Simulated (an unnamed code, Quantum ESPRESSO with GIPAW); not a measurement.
# Telling kinds of sodium apart in Na₉Al₆Si₄O₂₀F₃ glass

The model of fluorine-bearing aluminosilicate glass has 42 atoms (Na₉Al₆Si₄O₂₀F₃). It was melted and quenched by classical molecular dynamics and then relaxed with PBE. Each point is one Na atom, with its shielding from a GIPAW calculation (PBE, Quantum ESPRESSO), turned into a shift against Na⁺ in water by a line through measured crystals, and its coupling from the field gradient by the unnamed code. The number in square brackets counts the bonded anions.

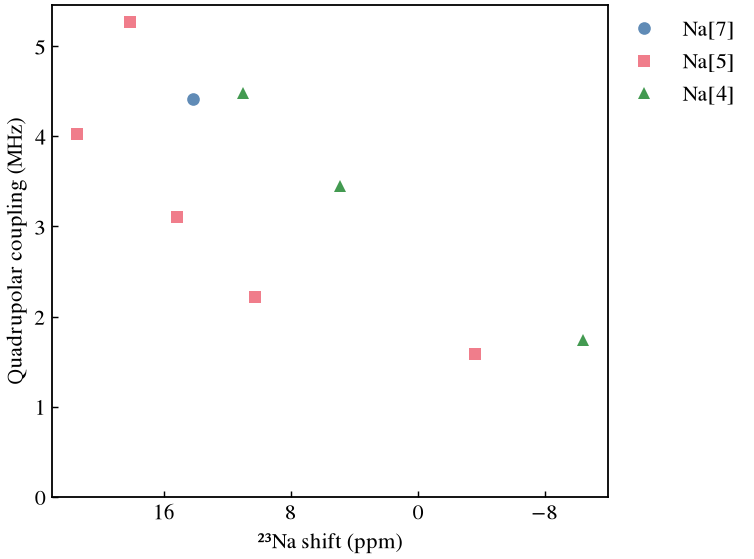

Na[5] averages 12.3 ppm and Na[4] 1.8 ppm. They overlap on this axis, so a line's position alone doesn't always tell them apart. The cell is small and was cooled many orders of magnitude faster than a real melt, so the shares of the kinds of atom aren't those of the real glass; how the kinds differ is what it shows.

Wall times in the study that this comes from, which may hold more runs than are used here (PBE, Na9Al6Si4O20F3, 42 atoms), on shared hosts:

| program | run | k-mesh | cutoff | hardware | wall time |
| --- | --- | --- | --- | --- | --- |
| unnamed code | cell relaxation | 2×2×2 | 420 eV | 4 threads of Arm Neoverse V1 | 3.9 min |
| unnamed code | SCF and fields at the nuclei | 2×2×2 | 420 eV | 4 threads of Arm Neoverse V1 | 32 s |

Each time is that of one step. Some steps read the files of earlier runs, which need not all be listed here.

[This study's Quantum ESPRESSO runs used a patched development version (8.0dev).]
